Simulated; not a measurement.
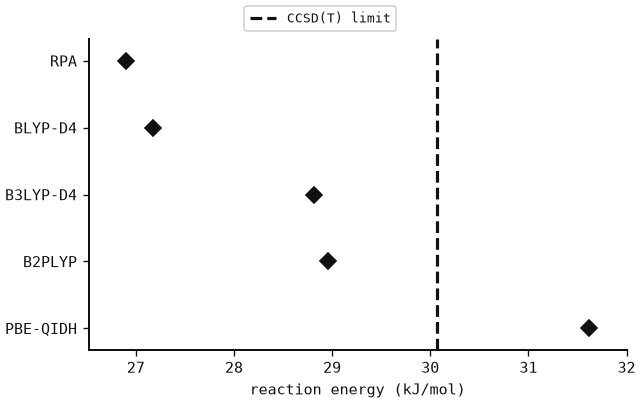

Electronic reaction energy of CH₅AlOSi ([SiH3][Al]1[CH2][O]1) + BNH₄ (BN) → CH₅AlBNO (N[BH][Al]1[CH2][O]1) + SiH₄ ([SiH4]) (SMILES in brackets) at several levels (functionals in def2-TZVPP unless a basis is named), isolated molecules at PBE0-D4 triple-zeta geometries, minima by their frequencies, no zero-point or thermal terms. The line is frozen-core CCSD(T) at the basis limit (MP2 extrapolated from triple and quadruple zeta, plus CCSD(T) less MP2 in a smaller set). RPA, B2PLYP and PBE-QIDH hold a correlation term that converges slowly with the basis, so part of the distance to the limit is basis error. No dispersion term is added to B2PLYP and PBE-QIDH.

**What range do the values span, the line included?**

From 26.9 kJ/mol (RPA) to 31.6 kJ/mol (PBE-QIDH).

**Which level comes closest to the line (CCSD(T) limit), and which misses most?**

Closest B2PLYP (29.0 kJ/mol), against 30.1 kJ/mol; farthest RPA (26.9 kJ/mol).

Note: one conformer of each flexible molecule.
